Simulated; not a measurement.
CHBFIn

Input

```
crystal:
  periodic: [false, false, false]
  atoms:
    - {symbol: C, position_ang: [0.581643, -0.762275, -0.540117]}
    - {symbol: B, position_ang: [-0.449555, -0.759171, 0.299645]}
    - {symbol: F, position_ang: [1.589993, -0.774423, -1.359072]}
    - {symbol: In, position_ang: [-0.199830, 1.642242, -0.443105]}
    - {symbol: H, position_ang: [-1.373682, -0.743733, 1.049179]}
basis:
  gaussian:
    orbitals: def2-TZVPD
magnetization:
  spin_polarized: false
  initial_magnetization: 0
hamiltonian:
  xc: {name: PBE0}
output:
  forces: true
  orbitals: {seedname: orbitals}
```

Command:

```sh
dft run input.yaml --threads 1 --pin off --max-ram 2610MiB --events-out events.jsonl --progress --plain --runs-dir runs
```

Geometry: PBE0-D3(BJ)/def2-SVP; core potentials replace the inner electrons of In.

Theory: isolated molecule in a Gaussian basis; Kohn-Sham density functional theory, functional PBE0.

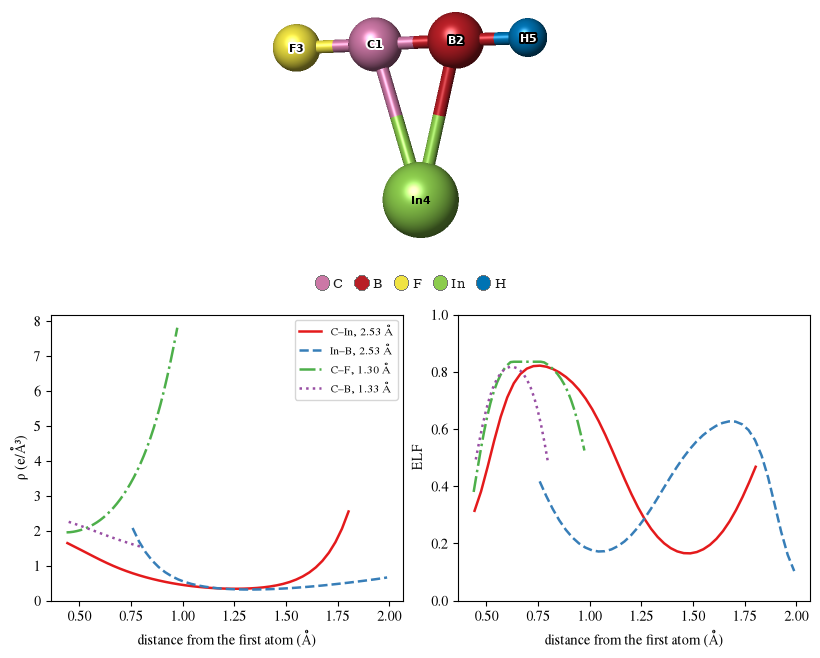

Figure 1. Electron density and electron localisation function along straight lines between neighbouring atoms. The curves leave out the atomic cores. The structure is drawn too.

What can be read from the curves?

C–In (2.53 Å): ρ at the midpoint is about 0.34 e/Å³; the ELF peaks at about 0.80 in the valence shell of C, 0.8 Å from its nucleus, and drops to about 0.15 between the two atoms.
In–B (2.53 Å): the density is about 0.32 e/Å³ at the midpoint; the ELF peaks at about 0.65 in the valence shell of B, 0.9 Å from its nucleus, and is about 0.30 at the midpoint.
C–F (1.30 Å): ρ at the midpoint is about 2.6 e/Å³; the ELF peaks at about 0.85 between the atoms, as expected for a shared but strongly polarised pair.
C–B (1.33 Å): the density is about 1.8 e/Å³ at the midpoint; the ELF peaks at about 0.80 between the atoms (a covalent bond).

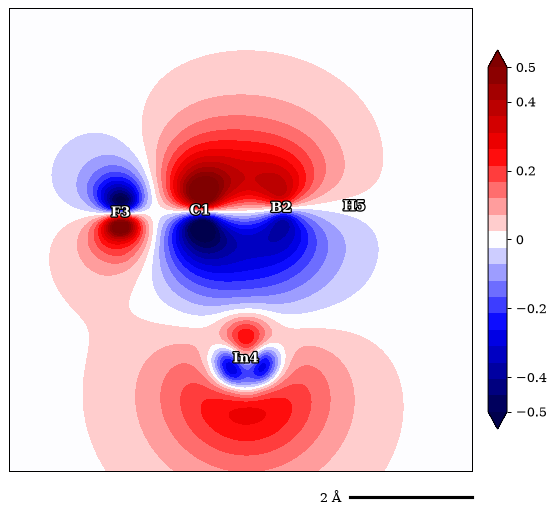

Figure 2. The HOMO on the molecular plane (values in Å⁻³ᐟ²; the overall sign is arbitrary).

Where does this orbital lie, and at what energy?

It lies mainly on In4 (about 40 %), C1 (about 30 %), B2 (about 20 %) and F3 (about 5 %); it is symmetric in the molecular plane (an in-plane orbital: σ, lone-pair or in-plane π type). Its energy is −6.15 eV.

Cost: the run behind this (5 atoms in its input) needed 15 s of wall time on one thread of Intel Xeon at 2.5 GHz (Skylake/Cascade Lake). The host was shared with other jobs. The program was a development build.
